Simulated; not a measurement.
# Lattice dynamics of Y (model cell, started as body-centred cubic), part 2 of 2

Aim: the vibrations of Y (model cell, started as body-centred cubic), their spectra, and whether the structure is stable.

DFT PBE, scalar-relativistic, plane waves, PAW; PAW set soft_1.

So far. Step 3 (Tight relaxation): The forces vanish by symmetry and the pressure is 0.002 GPa, within the tolerances set. The cell now holds 32.97 Å³/atom. The relaxed cell has a = 4.040 Å (conventional setting).

This is not the structure that Y takes at ambient pressure and room temperature (hexagonal, No. 194); it is a model or a phase of other conditions.

### 4. The dispersion

Stability and thermal properties need the whole zone. Linear response on a 4×4×4 q mesh gives force constants as far as a supercell of that size would.

input.yaml

```yaml
crystal:
  lattice:
    - [-2.0199948569, 2.0199948569, 2.0199948569]
    - [2.0199948569, -2.0199948569, 2.0199948569]
    - [2.0199948569, 2.0199948569, -2.0199948569]
  atoms:
    - { symbol: "Y", position: [0.0, 0.0, 0.0] }
kpoints:
  mp_grid: { grid: [16, 16, 16] }
hamiltonian:
  xc: pbe
  pseudopotentials: { kind: paw, paw: { folder: soft_1 } }
scf:
  occupations: { method: methfessel_paxton, width: 0.2 }
output:
  eigenvalues: true
phonons:
  method: dfpt
  qmesh: [4, 4, 4]
  temperatures: { t_max: 1000, t_step: 50 }
  qpath:
    path:
      - [[0.0, 0.0, 0.0], [0.5, -0.5, 0.5], [0.0, 0.0, 0.5], [0.0, 0.0, 0.0], [0.25, 0.25, 0.25], [0.5, -0.5, 0.5]]
      - [[0.25, 0.25, 0.25], [0.0, 0.0, 0.5]]
    npoints: 10
```

Command:

```console
$ dft run input.yaml --threads 8 --pin off --max-ram 16384MiB --backend cpu --events-out ev --progress --plain --runs-dir out
```

Numbers of over 12 decimals in the logs are rounded to 6 here.

Log:

```text
[...]
Crystal: 1 atoms, lattice volume = 32.969 Å³
Basis set: ecut = 420 eV, 627 PW (Γ), exchange–correlation on 48×48×48 points (8 copies of the dense FFT grid, shifted against one another)
Bands: 10, of which v1, the nominal top of the filled ones, is band 6 counted from 1 (5 counted from 0)
Symmetry: 48 space group operations
k-points: 145 of 4096
[...]
SCF iter   1: F=—  HF=-3848.596222 eV  |F-HF|=—  |Δ(HF+E_count)|=         —  Δρ=1.54e-2  dr2=1.18e-1  ethr=3.10e-3  ⟨swp⟩=4.9  Hψ=8110  notcnv=0
[...]
SCF iter   8: F=-3848.567345 eV  HF=-3848.567345 eV  |F-HF|=1.82e-12  |Δ(HF+E_count)|=  2.20e-10  S|Δr|=    0.00e0  Δρ=1.33e-7  dr2=2.48e-12  ethr=1.00e-12  ⟨swp⟩=4.4  Hψ=6446  notcnv=0
SCF 1 converged in 8 iterations: F = -3848.567345 eV  dr2 = 2.48e-12
[...]
NSCF: frozen V_eff on 145 k-points
[...]
DFPT response loops at q = (0, 0, 0) (fractional): preconditioner auto → Kerker (q_TF=auto, 2.272 Å⁻¹) (partly filled bands, converged f_vac=0.000); β = 1.00, the filter's whole step (`scf.mixing.beta` (0.50) is not read by the response loops under this deck's `scf.mixing.preconditioner`; to damp them name `kerker` or `kerker_dos`, under which they read `scf.mixing.beta`, and type it under 1.00, their step now; both keys bind the ground state too); Broyden in place of MSR1
[...]
SCF converged after 8 iterations
[...]
Free energy (F): -3848.567345 eV
[...]
Internal energy: -3848.564847 eV  (E = F + TS)
E sigma→0 (E₀):  -3848.566720 eV
Entropy (-TS):   -0.002498 eV (-2.498 meV/atom)
Fermi energy:    9.476635 eV
[...]
--- Band table (eV; the first three rows and the last of 145) ---
[...]
--- Phonons (Γ-DFPT): 1 representative perturbation + reference (Σ response iterations 3) ---
  ASR residual: 1.681e-5 → 0.000e0 eV/Å²; symmetrization residual: 2.494e-13 eV/Å²
  ASR residual per site (eV/Å²): 1.68e-5
  Γ frequencies (cm⁻¹): 0.00 0.00 0.00
--- Phonons (arbitrary-q DFPT): 8 irreducible q on the 4×4×4 mesh ---
  q = [0.0000, 0.0000, 0.0000] (star 1, of the zone-centre solve; hermiticity 5.44e-9, symmetrization 1.40e-8): 0.00 0.00 0.00
  q = [0.0000, 0.0000, 0.2500] (star 12, 2 solved perturbations in 3336 linear systems a pass and spin channel, the states on 2176 of 4096 k-point pairs; hermiticity 4.42e-7, symmetrization 2.21e-7): -42.92 56.89 88.42
[...]
q = [0.2500, 0.2500, 0.2500] (star 2, 1 solved perturbation on 589 of 4096 k-point pairs; hermiticity 1.79e-8, symmetrization 8.97e-9): 94.89 94.89 94.89
[...]
sum rule: each row above includes the acoustic sum rule's correction from the zone centre's row sums; it moved no ω² by more than (0.23 cm⁻¹)²
  mesh force constants: q→R imaginary residual 0.00e0; ASR residual 1.681e-5 → 0.000e0 eV/Å²; symmetrization residual 1.332e-15 eV/Å²
  interpolated dispersion: 62 rows × 3 modes
  density of states and harmonic sums: on the 24×24×24 q-mesh, interpolated from the force constants of a 4×4×4 supercell (no non-analytic term)
  largest difference from the sums on the solved wave vectors: F 2.15e-3 eV, S 8.49e-6 and C_V 3.89e-6 eV/K
  zero-point energy: 0.012986 eV/cell   skipped modes (ω ≤ 0): 285, of them read as no rigid motion or as one in doubt: 282 (7.481e-1 modes/cell left out, lowest -68.10 cm⁻¹)   left out of the sums: 2.49e-1 of the cell's modes: C_V's classical limit lies that fraction below 3 k_B per atom; for a crystal, a wire or a layer, F and S can be off by more, and a phonons.interpolated_qmesh denser along its periods is the remedy for the sampling
```

The job ended after 64 s (8 threads of Arm Neoverse V1, shared host; peak memory 2.8 GiB).

Numbers from this step:

| Quantity | Value |
| --- | --- |
| sum-rule residual before enforcement | 1.68e-5 eV/Å² |
| lowest frequency on the path | -68.10 cm⁻¹ |
| highest frequency on the path or at a solved wavevector | 137.8 cm⁻¹ |
| lowest mode on the q mesh (acoustic modes at Γ apart) | -68.1 cm⁻¹ |

Frequencies (cm⁻¹) solved at each irreducible wavevector; negative means imaginary. Frequencies by wavevector, by row:

```tsv
q in reciprocal lattice units	star	mode 1	mode 2	mode 3
0 0 0	1	0	0	0
0 0 0.25	12	-42.9	56.9	88.4
0 0 -0.5	6	-68.1	84.2	120.5
0 0.25 0.25	24	-57.1	89.2	119.7
0.25 0.25 0.25	2	94.9	94.9	94.9
0.25 0.25 -0.25	6	46.5	76.8	76.8
0.25 -0.5 -0.5	12	62.2	106.7	133
-0.5 -0.5 -0.5	1	137.6	137.6	137.6
```

Interpolated from a 4×4×4 q mesh. The phonon branches at the labelled points (cm⁻¹):

```tsv
point	branch 1	branch 2	branch 3
Γ	0	0	0
H	138	138	138
N	-68	84	120
Γ	0	0	0
P	95	95	95
H	138	138	138
jump to P	95	95	95
N	-68	84	120
```

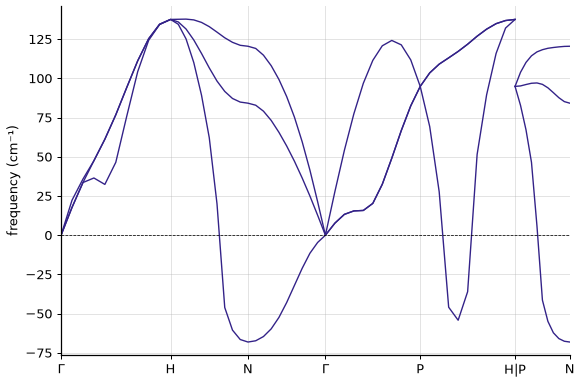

Phonon branches along the path.

The phonon density of states has structure finer than the step of the table below, so its rows give means over 10 cm⁻¹, whole bins alone (the curve runs from -69 to 139 cm⁻¹). Peaks (cm⁻¹: height): -57.0: 0.0317, 121.0: 0.0780.

Tetrahedra on a 24×24×24 mesh, mean over bins of 2 cm-1. Interpolated from a 4×4×4 q mesh. The phonon density of states by wavenumber; means over each step:

```tsv
wavenumber (cm⁻¹)	phonon density of states (1/cm⁻¹/cell)
-60	0.0223
-50	0.0205
-40	0.0120
-30	0.00765
-20	0.00515
-10	0.00380
0	0.00297
10	0.00263
20	0.00318
30	0.00470
40	0.00666
50	0.00919
60	0.0119
70	0.0152
80	0.0214
90	0.0277
100	0.0253
110	0.0265
120	0.0520
130	0.0149
```

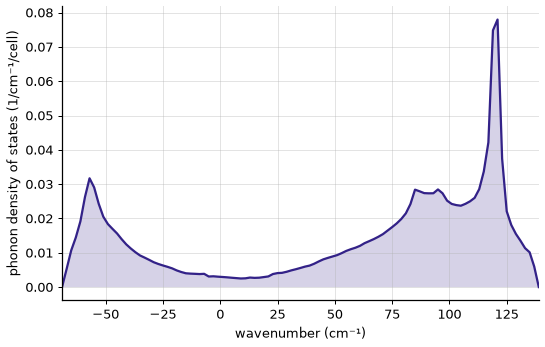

Phonon density of states, plotted against wavenumber.

Second derivatives of the energy by pair, one row for each kind of neighbour of each atom listed. Each entry sums the pair over the periodic images of the supercell that the q mesh stands for, and in a polar crystal it holds the long-range dipole part too. Force constants by pair, by row:

```tsv
atom	neighbour	distance (Å)	third of the trace (eV/Å²)	along the pair's line (eV/Å²)
Y1	itself	0	2.144	–
Y1	Y	3.499	-0.3391	-1.273
Y1	Y	4.04	0.0222	0.2184
Y1	Y	5.713	0.0833	0.1503
Y1	Y	6.7	-0.0158	-0.0378
Y1	Y	6.997	0.0357	0.0929
```

Symmetry leaves 8 wavevectors to solve. The lowest mode among them, the acoustic zeros apart, lies at q = (0, 0, -0.5) and is imaginary, 68.1i cm⁻¹, so the energy falls along it.

### 5. Outcome

| Quantity | Value |
| --- | --- |
| space group after relaxation (within 0.01 Å) | Im-3m |
| volume per atom | 33.0 Å³ |
| electronic character | no gap on this mesh |
| lowest mode on the q mesh (acoustic modes at Γ apart) | -68.1 cm⁻¹ |
| highest frequency on the path or at a solved wavevector | 138 cm⁻¹ |
| imaginary modes on the 4×4×4 q mesh | yes |

Modes are clearly imaginary (beyond 10i cm⁻¹) at 3 of the 8 irreducible wavevectors, most at q = (0, 0, -0.5) (68.1i cm⁻¹), so this structure is not a minimum of the energy. With no gap, or one that is small against the smearing, the frequencies hang on the k mesh and the smearing, most of all near Kohn anomalies. The starting cell was built on a prototype and not taken from a measurement, so the phase need not exist. These are harmonic frequencies at zero temperature: anharmonic shifts, linewidths and thermal expansion are left out.

[Logs are printed without paths, hosts, clocks, repeated set-up lines and the standing remarks that a program may print on its own settings, such as how far it seeks lower states.]

[Hosts, paths, dates, database ids (printed as entryN), source tags and the programs' standing remarks are cut or masked in the printed files.]
